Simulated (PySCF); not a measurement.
## Electronic structure of C$_{4}$H$_{7}$N$_{3}$ (SMILES Cc1nn[nH]c1C) in real space

```yaml
atoms:
  - { symbol: C, position_ang: [1.9570, -0.2791, -0.0138] }
  - { symbol: C, position_ang: [0.7021, 0.4458, 0.3119] }
  - { symbol: N, position_ang: [0.6937, 1.6131, 0.9927] }
  - { symbol: N, position_ang: [-0.5060, 2.0212, 1.1402] }
  - { symbol: N, position_ang: [-1.3212, 1.1402, 0.5634] }
  - { symbol: C, position_ang: [-0.6111, 0.1179, 0.0205] }
  - { symbol: C, position_ang: [-1.2350, -1.0208, -0.6935] }
  - { symbol: H, position_ang: [2.0734, -0.3815, -1.0922] }
  - { symbol: H, position_ang: [2.7992, 0.2803, 0.3820] }
  - { symbol: H, position_ang: [1.9514, -1.2747, 0.4284] }
  - { symbol: H, position_ang: [-2.3208, 1.2713, 0.5655] }
  - { symbol: H, position_ang: [-1.9141, -1.5613, -0.0340] }
  - { symbol: H, position_ang: [-1.8041, -0.6682, -1.5539] }
  - { symbol: H, position_ang: [-0.4654, -1.7046, -1.0394] }
```

Geometry: GFN2-xTB.

Computed with PBE0/pcSseg-1, SCF density, gas phase, non-relativistic (PySCF 2.14.0).

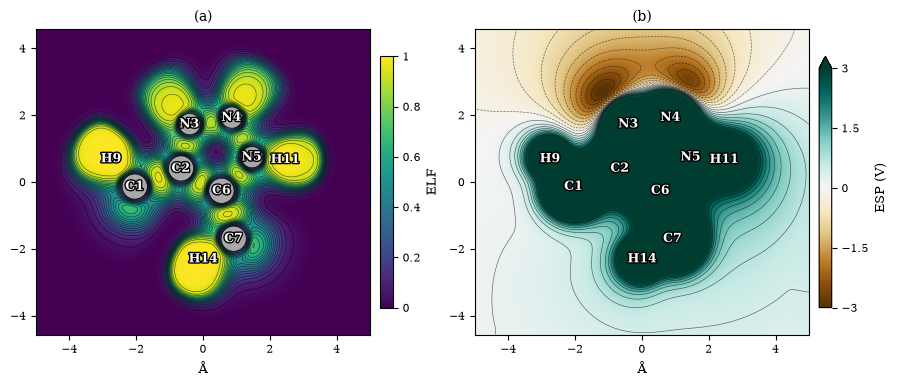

Figure 1. (a) electron localisation function; (b) electrostatic potential on the plane of atoms C2, C1 and H9. Grey discs cover the atomic cores in the ELF map.

Interpret the plot.

Answer.
- The plane passes through C, N and H nuclei.
- N–N (1.28 Å): the ELF peaks at about 0.90 between the atoms: a covalent bond.
- C–N (1.35 Å): the ELF peaks at about 0.90 between the atoms (localised, covalent bonding).
- C–C (1.38 Å): the ELF peaks at about 0.95 between the atoms: localised, covalent bonding.
- N–H (1.01 Å): the ELF climbs to about 1 towards the hydrogen, as it does in any bond to H (a covalent bond by its length).
- N–N (1.33 Å): the ELF peaks at about 0.90 between the atoms, as expected for a covalent bond.
- The ELF also peaks beside N3 and N4, away from the bonds: lone-pair regions.
- In this plane, outside the dense part of the molecule, the potential is most negative (−3.0 V) near N3.

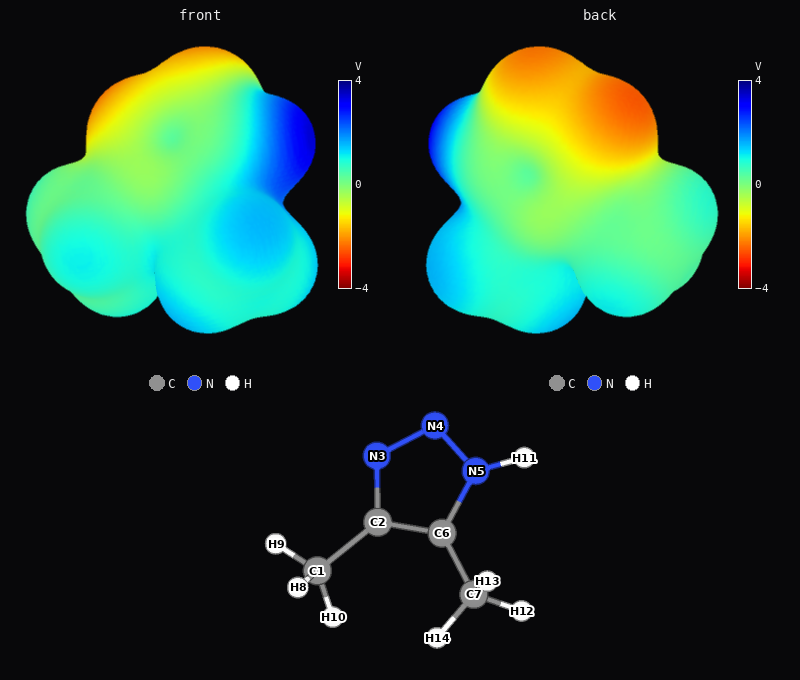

Figure 2. The electrostatic potential painted on the density surface at 0.004 e/bohr³, seen from the front and from behind; red is negative and blue positive. The bare structure is drawn below in the same view.

Describe the electrostatic potential map.

Answer. The most negative region (about −2.5 V, or −58 kcal/mol for a unit charge) lies over N3, the most positive (about +3.3 V, or +76 kcal/mol for a unit charge) over H11. N3 is a likely acceptor of a hydrogen bond.

What dipole moment does the calculation give?

Answer. Its dipole moment is 4.87 D.

Timing: the PBE0/pcSseg-1 NMR shielding run behind this (14 atoms in its input) took 17 s (wall time) on one thread of Arm Neoverse V2, with a peak memory of 0.72 GiB. The host was shared with other jobs.
